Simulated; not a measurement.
# Molecular dynamics of rock-salt BaO, displaced supercell (64 atoms), part 3 of 3

Wanted: a short trajectory of rock-salt BaO, displaced supercell (64 atoms) with its pair distributions.

Kohn-Sham DFT, PBE, PAW (set soft_2), plane waves.

The cell: 32 Ba and 32 O. Only the Γ point is sampled, in a cell whose shortest periodic width is 11 Å. The levels lack spin–orbit coupling.

So far. Step 3 (Dynamics at 300 K): Over the second half of 280 fs the temperature averages 318 K with swings of 18 K r.m.s. The conserved energy stays within 0.013 meV/atom, peak to peak. From first frame to last O has the largest mean square displacement, 0.074 Å² at the end; the farthest move is 0.49 Å. The run spans 0.28 ps, too short for its means to be equilibrium values.

## (5) Single point at the last frame

The last frame is solved again with fuller output, to read the electronic structure of a thermally displaced geometry.

input.yaml

```yaml
crystal:
  lattice:
    - [11.078, 0.0, 0.0]
    - [0.0, 11.078, 0.0]
    - [0.0, 0.0, 11.078]
  atoms:
    - { symbol: Ba, position: [0.99532, 0.00404, 0.00135] }
    - { symbol: O, position: [0.23605, 0.00788, 0.00089] }
    - { symbol: Ba, position: [0.9907, 0.24881, 0.25909] }
    - { symbol: O, position: [0.23145, 0.24592, 0.25559] }
    [... 54 atom lines left out ...]
    - { symbol: Ba, position: [0.49241, 0.74985, 0.75464] }
    - { symbol: O, position: [0.74732, 0.75076, 0.74514] }
    - { symbol: Ba, position: [0.74931, 0.49859, 0.73804] }
    - { symbol: O, position: [0.48801, 0.5073, 0.73276] }
    - { symbol: Ba, position: [0.74382, 0.75275, 0.49956] }
    - { symbol: O, position: [0.50035, 0.76299, 0.48393] }
kpoints:
  mp_grid: { grid: [1, 1, 1] }
hamiltonian:
  xc: pbe
scf:
  occupations: { method: fermi_dirac, width: 0.025 }
output:
  forces: true
  stress: true
  populations: true
  dos:
    method: { smearing: { sigma: 0.15 } }
    de: 0.1
    projected: { site_lists: { Ba: [Ba], O: [O] } }
  eigenvalues: true
  write_density: true
  write_potential: true
  volumetric_format: npy
  elf: true
```

The run is started by

```
> dft run input.yaml --threads 4 --pin off --max-ram 8192MiB --backend cpu --events-out ev --progress --plain --runs-dir out
```

Numbers of over 12 decimals in the logs are rounded to 6 here.

Output:

```text
[...]
Crystal: 64 atoms, lattice volume = 1359.515 Å³
Basis set: ecut = 420 eV, 26745 PW (Γ), exchange–correlation on 150×150×150 points (8 copies of the dense FFT grid, shifted against one another)
Bands: 320, of which v1, the nominal top of the filled ones, is band 256 counted from 1 (255 counted from 0)
Symmetry: 1 space group operations
[...]
k-points: 1
[...]
SCF iter   1: F=—  HF=-208619.279486 eV  |F-HF|=—  |Δ(HF+E_count)|=         —  Δρ=3.51e-3  dr2=2.06e-1  ethr=1.77e-3  ⟨swp⟩=8.0  Hψ=1535  notcnv=0  defer=44
[...]
SCF iter   8: F=-208619.242613 eV  HF=-208619.242613 eV  |F-HF|=1.60e-8  |Δ(HF+E_count)|=   6.29e-8  Δρ=1.72e-6  dr2=3.43e-8  ethr=1.95e-11  ⟨swp⟩=21.0  Hψ=3222  notcnv=0
SCF 1 converged in 8 iterations: F = -208619.242613 eV  dr2 = 3.43e-8
[...]
SCF converged after 8 iterations
Free energy (F): -208619.242613 eV
[...]
Internal energy: -208619.242613 eV  (E = F + TS)
E sigma→0 (E₀):  -208619.242613 eV
Fermi energy:    9.772882 eV
[...]
--- Forces (eV/Å), atoms counted from 1 ---
  atom   1  Ba    -0.18524087    -0.15004799    -0.06106052
  atom   2  O      0.19188741    -0.00649728     0.28973903
  atom   3  Ba    -0.01542118     0.17158884    -0.44885381
  atom   4  O      0.08811497    -0.23365168    -0.15485502
  atom   5  Ba     0.34759082    -0.24078136    -0.27636138
  atom   6  O      0.46647282     0.11340157     0.40881678
  atom   7  Ba    -0.15400063     0.17551913     0.07216934
  atom   8  O      0.02768644     0.07768108    -0.34701046
  atom   9  Ba     0.36201873    -0.08197677     0.30077709
  atom  10  O     -0.17027407     0.51750445    -0.44180984
  atom  11  Ba     0.76426625    -0.17055702    -0.32552419
  atom  12  O      0.04528990    -0.94737323     0.21588244
  atom  13  Ba    -0.27881185    -0.56171857     0.15952232
  atom  14  O      0.27202521     0.12464837    -0.17309928
[...]
atom  63  Ba     0.81263881    -0.46560036     0.55556848
  atom  64  O      0.20916606     0.00627473     0.20179630
  max |Σ_I F_I| component: 2.99e-5 eV/Å
--- Stress (GPa, compression-positive) ---
        3.009054       0.009648       0.131249
        0.009648       2.732577       0.072953
        0.131249       0.072953       3.085939
  P = ⅓ Tr σ = 2.9425 GPa (29.425 kbar)
--- Band table (eV) ---
[...]
--- Löwdin populations: 64 sites ---
  site symbol       q [e]
     0     Ba      8.2732
     1      O      7.3448
     2     Ba      8.2750
[...]
63      O      7.3557
  spilling = 0.023728 (of n_electrons = 512.000000)
```

Run time: 16 s. Hardware: 4 threads of Arm Neoverse V2, shared host; peak memory 1.5 GiB; 61 s of CPU time.

The run gave:

```yaml
free_energy: -208619.2426 eV
free_energy_per_atom: -3259.6757 eV/atom
scf_cycles: 8
pressure: 2.943 GPa
r_m_s_force_component: 0.3492 eV/Å
longest_force: 1.422 eV/Å
fermi_energy: 9.773 eV
spacing_of_highest_filled_and_lowest_empty_level: 1.957 eV
spilling_of_the_projection: 0.02373
```

Length of the force by element:

```
element  coordination  atoms  mean length of the force (eV/Å)  spread   least   most
     Ba           all     32                            0.648   0.297   0.244   1.42
      O           all     32                            0.430   0.196  0.0623  0.973
```

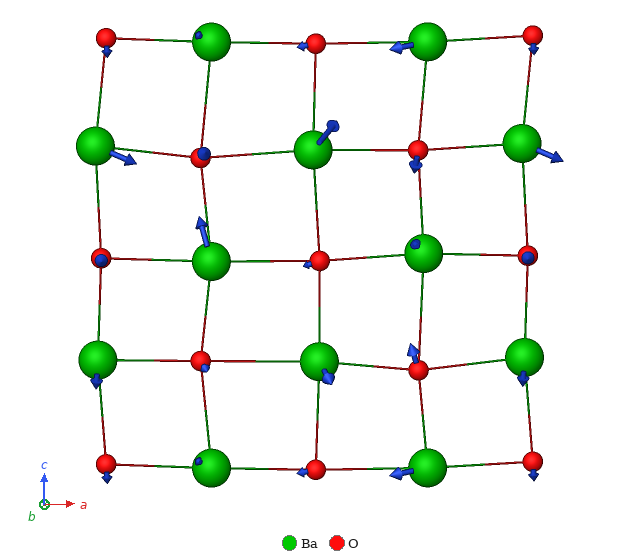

Forces as arrows; the longest in the cell is 1.42 eV/Å. Drawn is a slice 4 Å thick, seen along the normal of the ac plane.

States in the cell by windows of 1 eV, zero at the Fermi level; the larger projections on atomic orbitals stand beside the total:

```
from (eV)  to (eV)  total   O p  Ba s
      -10       -4    0.0   0.0   0.0
       -4       -3    9.4   7.1   1.8
       -3       -2   87.6  76.1   4.1
       -2       -1   91.2  82.3   0.2
       -1        0    3.9   3.5   0.0
        0        1    1.6   0.1   0.0
        1        2   12.4   0.3   0.1
        2        3   10.3   0.3   1.8
        3        4   59.9   3.2   6.9
```

Between -26 and -10 eV lie 256 more states.

The stored curve holds about 448 of the 512 electrons; the rest, give or take the few that broadening carries across the Fermi level, lie in deeper levels below its range.

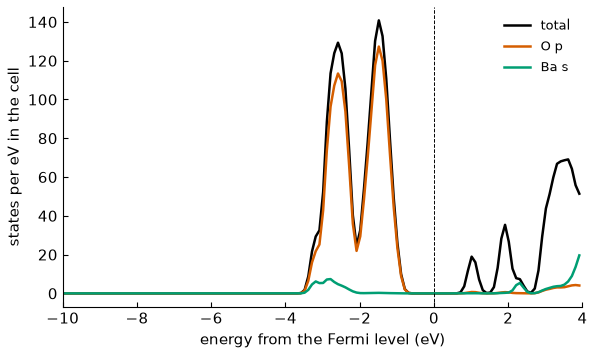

Total and projected density of states, with the broadening of the input.

The levels nearest the highest filled one (over half full), pooled over k-points and spins:

```
level less the highest filled one (eV)  occupation
                                -0.217           2
                                -0.182           2
                                -0.167           2
                                -0.119           2
                               -0.0634           2
                                     0           2
                                  1.96           0
                                  2.01           0
                                  2.09           0
                                  2.78           0
                                  2.81           0
                                  2.86           0
```

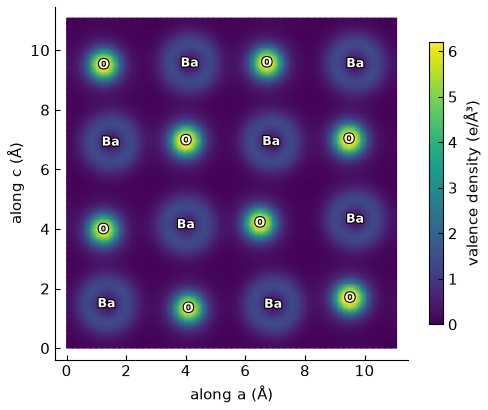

Valence density in the ac plane at fractional y = 0.493, with atoms of Ba and O within 0.2 Å of it. It is the smooth field of the valence electrons, not physical close to the nuclei. The map starts off the cell's origin, so that atoms lie inside it.

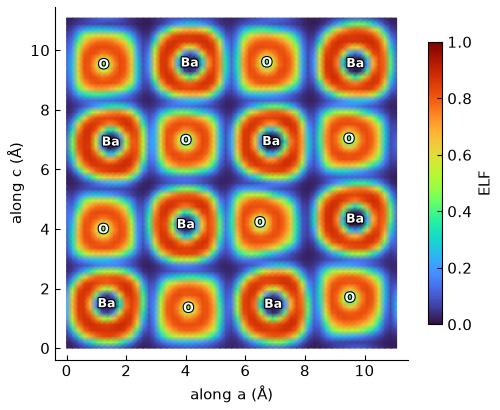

ELF in the ac plane at fractional y = 0.493, with atoms of Ba and O within 0.2 Å of it. It is the smooth field of the valence electrons, not physical close to the nuclei. The map starts off the cell's origin, so that atoms lie inside it.

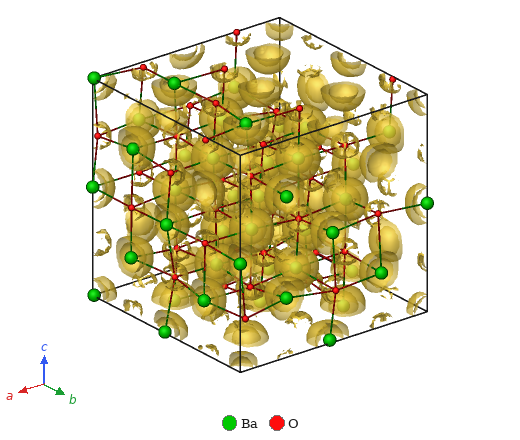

Surface of ELF = 0.82. Bonds to atoms that aren't drawn are left out.

A closer look about Ba25, picked at random: 8 atoms, nearest first, numbered in the order of the input, with positions taken from that point.

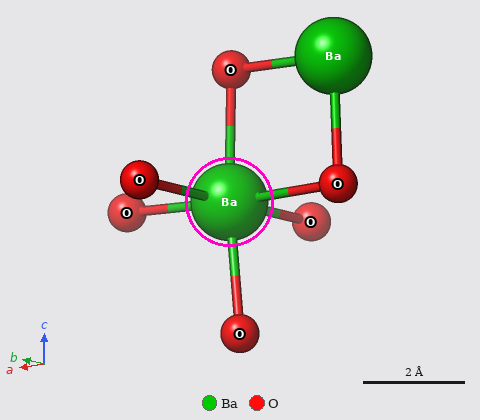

The atoms of the table, within 3.8 Å (arrows a, b, c point along x, y, z); some may hide others; the central atom is ringed.

```
atom      x      y      z  distance (Å)  bonds     Fx     Fy  Fz (eV/Å)
Ba25   0.00   0.00   0.00          0.00      6   0.15   0.38       0.01
 O16   0.03  -2.59  -0.03          2.59      6  -0.03  -0.51      -0.03
 O26   2.60   0.07   0.08          2.60      6   0.30  -0.02      -0.24
 O30  -0.16   0.12   2.64          2.65      6  -0.04  -0.09       0.26
 O22  -0.39   0.13  -2.73          2.76      6   0.49  -0.10      -0.34
 O32  -0.04   2.84   0.05          2.84      6  -0.18   0.55      -0.40
 O58  -2.87   0.04   0.03          2.87      6  -0.02   0.24      -0.20
Ba61  -2.74   0.03   2.64          3.80      6  -0.24   0.14       0.75
```

The column of bonds counts only the pairs Ba-O within 3.62 Å; other neighbours, such as metal atoms beside each other in a compound, aren't counted, and periodic images can show an atom twice.

## (6) Results

```yaml
mean_temperature_second_half: 318.3 K
temperature_swing_second_half: 17.87 K
mean_pressure_second_half: 3.523 GPa
slope_of_the_conserved_energy_against_time_by_least_squares: -0.0146 meV/atom/ps
free_energy_per_atom: -3259.6757 eV/atom
density: 5.993 g/cm³
pressure: 2.943 GPa
r_m_s_force_component: 0.3492 eV/Å
spacing_of_highest_filled_and_lowest_empty_level: 1.957 eV
wall_time_of_the_3_dft_runs: 25 min
```

Over the second half of 280 fs the temperature averages 318 K with swings of 18 K r.m.s. The conserved energy stays within 0.013 meV/atom, peak to peak. The run spans 0.28 ps, too short for its means to be equilibrium values. Counting bonds as in the table, all Ba atoms have 6 and all O atoms have 6 bonded neighbours. Between filled and empty levels lie 1.96 eV at Γ alone; the mesh holds the band edges only if they fold onto it, so the gap at this level can be narrower or closed.

Caveats: The pressure of 2.9 GPa is that of one thermal frame at a volume set beforehand, without the kinetic term.

[Logs are printed without paths, hosts, clocks, repeated set-up lines and the standing remarks that a program may print on its own settings, such as how far it seeks lower states.]

[Hosts, paths, dates, database ids (printed as entryN), source tags and the programs' standing remarks are cut or masked in the printed files.]
